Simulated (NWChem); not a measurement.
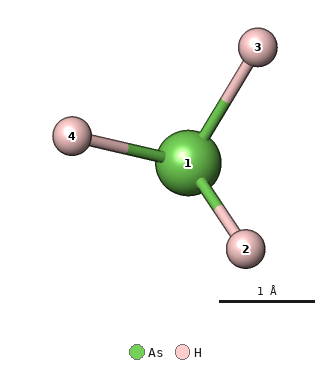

**Figure 1.** The structure (ball-and-stick view, seen at a tilt; atoms are numbered from 1 in the order of the input).

AsH3: single-point calculation

- system: AsH3
- method: M06-2X/def2-SVPD, RKS (NWChem 7.3.0)

**The input**
```
start ash3
title "AsH3"
memory 2200 mb

geometry noautosym nocenter noautoz
  As   -0.215800    0.487620   -0.346000
  H     0.349900    0.630320    1.059400
  H    -1.068000   -0.705480    0.061100
  H     0.933900   -0.412470   -0.774500
end

basis spherical bse
  * library def2-SVPD
end

dft
  xc m06-2x
  grid fine
  convergence energy 1e-08
  iterations 100
  mulliken
  print low
end

task dft energy
```

Run on 1 thread of Intel Xeon (Granite Rapids), 128 GiB of memory available, shared host.

Launch command:
```bash
nwchem ash3.nw > ash3.out
```

**Log**
```
Northwest Computational Chemistry Package (NWChem) 7.3.0
             --------------------------------------------------------

           Job information
           ---------------

    nwchem branch   = 7.3.0
    use scalapack   = T
    input           = ash3.nw
    prefix          = ash3.
    data base       = ./ash3.db
    status          = startup
    nproc           =        1

           Memory information
           ------------------

    heap     =     72089600 doubles =      550.0 Mbytes
    stack    =     72089597 doubles =      550.0 Mbytes
    global   =    144179200 doubles =     1100.0 Mbytes (distinct from heap & stack)
    total    =    288358397 doubles =     2200.0 Mbytes
    verify   = yes
    hardfail = no

           Directory information
           ---------------------

  0 permanent = .
  0 scratch   = .

                                NWChem Input Module
                                -------------------

                                       AsH3
                                       ----

 Scaling coordinates for geometry "geometry" by  1.889725989
 (inverse scale =  0.529177249)

                             Geometry "geometry" -> ""
                             -------------------------

 Output coordinates in angstroms (scale by  1.889725989 to convert to a.u.)

  No.       Tag          Charge          X              Y              Z
 ---- ---------------- ---------- -------------- -------------- --------------
    1 As                  33.0000    -0.21580000     0.48762000    -0.34600000
    2 H                    1.0000     0.34990000     0.63032000     1.05940000
    3 H                    1.0000    -1.06800000    -0.70548000     0.06110000
    4 H                    1.0000     0.93390000    -0.41247000    -0.77450000

      Atomic Mass
      -----------

      As                74.921600
      H                  1.007825

 Effective nuclear repulsion energy (a.u.)      35.1532254689

            Nuclear Dipole moment (a.u.)
            ----------------------------
        X                 Y               Z
 ---------------- ---------------- ----------------
   -13.0496917867    29.4869630724   -20.9230461456

            XYZ format geometry
            -------------------
     4
 geometry
 As                   -0.21580000     0.48762000    -0.34600000
 H                     0.34990000     0.63032000     1.05940000
 H                    -1.06800000    -0.70548000     0.06110000
 H                     0.93390000    -0.41247000    -0.77450000

 ==============================================================================
                                internuclear distances
 ------------------------------------------------------------------------------
       center one      |      center two      | atomic units |  angstroms
 ------------------------------------------------------------------------------
    2 H                |   1 As               |     2.87557  |     1.52169
    3 H                |   1 As               |     2.87553  |     1.52166
    4 H                |   1 As               |     2.87560  |     1.52170
 ------------------------------------------------------------------------------
                         number of included internuclear distances:          3
 ==============================================================================

 ==============================================================================
                                 internuclear angles
 ------------------------------------------------------------------------------
        center 1       |       center 2       |       center 3       |  degrees
 ------------------------------------------------------------------------------
    2 H                |   1 As               |   3 H                |    91.99
    2 H                |   1 As               |   4 H                |    91.99
    3 H                |   1 As               |   4 H                |    91.99
 ------------------------------------------------------------------------------
                            number of included internuclear angles:          3
 ==============================================================================

 Summary of "ao basis" -> "" (spherical)
 ------------------------------------------------------------------------------
       Tag                 Description            Shells   Functions and Types
 ---------------- ------------------------------  ------  ---------------------
 *                         def2-SVPD                  on all atoms

                                 NWChem DFT Module
                                 -----------------

                                       AsH3

                      Basis "ao basis" -> "ao basis" (spherical)
                      -----
  [basis functions not shown]

 Summary of "ao basis" -> "ao basis" (spherical)
 ------------------------------------------------------------------------------
       Tag                 Description            Shells   Functions and Types
 ---------------- ------------------------------  ------  ---------------------
 As                        def2-SVPD                14       38   6s4p4d
 H                         def2-SVPD                 4        8   2s2p

  Caching 1-el integrals
   Time after variat. SCF:      0.2

     ---------------------------------------------
      Total Density - Mulliken Population Analysis
     ---------------------------------------------

    Atom       Charge   Shell Charges
 -----------   ------   -------------------------------------------------------
    1 As  33    33.28   2.00  2.00  2.00  1.30  0.33  0.06  6.00  5.98  1.49  2.03  8.17  1.78  0.11  0.03
    2 H    1     0.91   0.64  0.21  0.01  0.04
    3 H    1     0.91   0.64  0.21  0.01  0.04
    4 H    1     0.91   0.64  0.21  0.01  0.04
   Time prior to 1st pass:      0.2

           Memory utilization after 1st SCF pass:
           Heap Space remaining (MW):       37.14            37143248
          Stack Space remaining (MW):       72.09            72089116

   convergence    iter        energy       DeltaE   RMS-Dens  Diis-err    time
 ---------------- ----- ----------------- --------- --------- ---------  ------
 d= 0,ls=0.0,diis     1  -2237.3784602686 -2.27D+03  9.67D-03  8.98D-02     0.9
 d= 0,ls=0.0,diis     2  -2237.3863648623 -7.90D-03  2.07D-03  3.41D-03     1.7
 d= 0,ls=0.0,diis     3  -2237.3864114953 -4.66D-05  3.77D-04  7.33D-04     2.5
 d= 0,ls=0.0,diis     4  -2237.3864906999 -7.92D-05  2.09D-04  2.07D-05     3.2
 d= 0,ls=0.0,diis     5  -2237.3864942355 -3.54D-06  9.35D-05  2.32D-06     4.0
 d= 0,ls=0.0,diis     6  -2237.3864947220 -4.86D-07  1.55D-05  1.00D-07     5.0
 d= 0,ls=0.0,diis     7  -2237.3864947415 -1.95D-08  8.30D-06  6.28D-09     5.8
 d= 0,ls=0.0,diis     8  -2237.3864947430 -1.46D-09  6.37D-07  1.02D-10     6.4

         Total DFT energy =    -2237.386494742982
      One electron energy =    -3186.545010714168
           Coulomb energy =      998.218446628786
    Exchange-Corr. energy =      -84.213156126453
 Nuclear repulsion energy =       35.153225468853

 Numeric. integr. density =       36.000001288370

     Total iterative time =      6.2s

     ---------------------------------------------
      Total Density - Mulliken Population Analysis
     ---------------------------------------------

    Atom       Charge   Shell Charges
 -----------   ------   -------------------------------------------------------
    1 As  33    33.42   2.00  2.00  1.99  1.29  0.52  0.02  6.00  5.98  1.55  1.94  8.19  1.75  0.15  0.06
    2 H    1     0.86   0.71  0.12  0.01  0.02
    3 H    1     0.86   0.71  0.12  0.01  0.02
    4 H    1     0.86   0.71  0.12  0.01  0.02

     -------------------------------------------
      Total Density - Lowdin Population Analysis
     -------------------------------------------

    Atom       Charge   Shell Charges
 -----------   ------   -------------------------------------------------------
    1 As  33    32.32   2.00  2.00  1.94  0.71  0.33  0.19  5.99  5.80  1.58  1.55  7.87  2.00  0.25  0.10
    2 H    1     1.23   0.58  0.32  0.03  0.29
    3 H    1     1.23   0.58  0.32  0.03  0.29
    4 H    1     1.23   0.58  0.32  0.03  0.29

 Task  times  cpu:        6.4s     wall:        6.4s
 Total times  cpu:        6.4s     wall:        6.4s
```

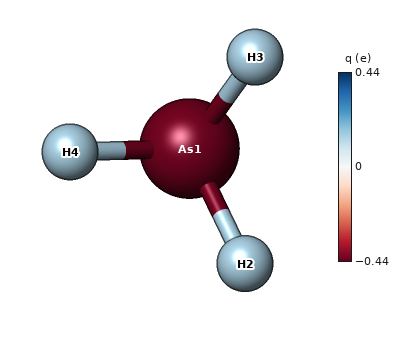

**Figure 2.** Mulliken charges, as the colour of each atom (ball-and-stick view, seen on its broad side; atoms are numbered from 1 in the order of the input). By element: As −0.42 and H +0.14 e.

**Key numbers**

- outcome: converged
- total energy: −2237.386495 hartree
- wall time: 7.2 s
- peak memory: 0.11 GiB
